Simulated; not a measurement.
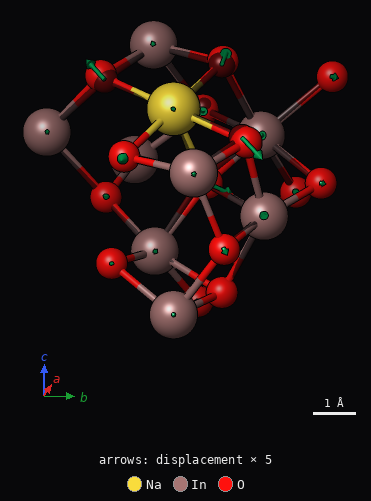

A relaxation of a defect cell of composition NaIn$_{31}$O$_{48}$ (cell charge +1). The starting structure is drawn faded, the final one solid; green arrows show the displacements, 5 times their true length.

A ball-and-stick model of the atoms within 4.2 Å of the atom that moves most (axes of the cell of the calculation (origin shifted)), seen from a free direction.

Computed with an electronic-structure code, DFT, PBEsol, PAW, plane waves. Set-up: plane-wave cutoff 420 eV; k-point mesh 1 × 1 × 1; mesh shifted by (0.25, 0.25, 0.25); collinear spin; atoms relaxed in a fixed cell; force threshold 0.03 eV/Å; at most 80 steps.

Question: Which element moves most?

Answer: Oxygen: up to 0.20 Å, against 0.08 Å for indium.

Question: Describe the change and its energy.

Answer: After 3 geometry steps the energy has fallen by 1.098 eV per cell of the calculation. The largest force component goes from 1 to 0.027 eV/Å. The largest moves, 0.20 Å, are those of O atoms. Largest moves by element: O 0.20 Å, In 0.08 Å, Na 0.02 Å. The lattice vectors keep their values. Some distances before and after: Na–O 2.165 → 2.344 Å, Na–O 2.193 → 2.342 Å, In–O 2.295 → 2.181 Å, Na–O 2.233 → 2.344 Å. Among the angles between lasting bonds that change: Na–O–In 127.9° → 119.8°, O–In–O 80.7° → 86.7°, In–O–In 98.0° → 103.2°. Cost: 5.9 s on 1 × NVIDIA GB200 with 8 threads of Arm Neoverse-V2, peak memory 2 GiB.

Limits of the set-up: the cell is charged, on a uniform background, and energies carry no finite-size correction.
